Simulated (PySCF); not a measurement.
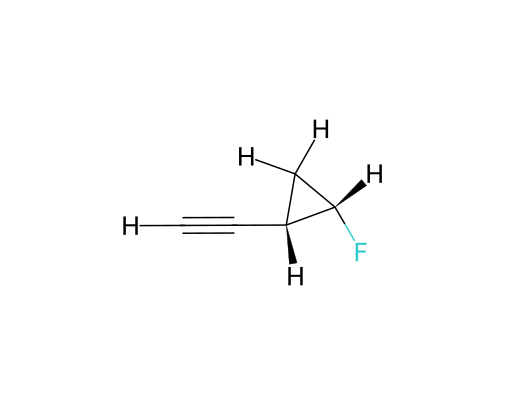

Source: calculation with PySCF.

A structural formula.

> Transcribe the drawing into SMILES.

C#C[C@@H]1C[C@@H]1F

> Give the formula, hydrogens included.

C5H5F.

> An optimisation with PBE0-D3(BJ)/def2-SVP gave a structure of which point group?

C1.

Time and hardware: the PBE0-D3(BJ)/def2-SVP geometry optimisation behind this (11 atoms in its input) needed 31 s on one thread (processor not recorded).
